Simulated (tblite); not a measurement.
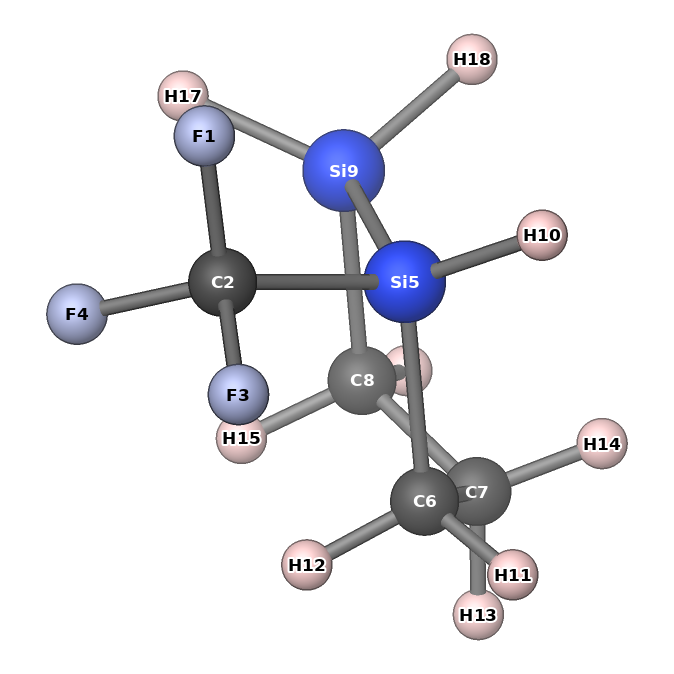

C7 lies behind C6. The molecule seen a little off the C6–C7 bond, C6 in front. Depth is shown by fading: the farther an atom, the more it takes the colour of the background. The computed structure is the end point of a GFN2-xTB optimisation. A GFN2-xTB frequency run at this geometry shows a minimum.

Question: What is the torsion angle Si5–C6–C7–C8? The sign is positive where the front bond must turn clockwise to cover the back bond.

Answer: −53°, synclinal (gauche). The bonds about C6–C7 are staggered.

Run time: the GFN2-xTB harmonic vibrations run behind this (18 atoms in its input) took 2.8 s of wall time on one thread of Intel Xeon at 2.5 GHz, with a peak memory of 0.18 GiB. The host was shared, so the time is rough.
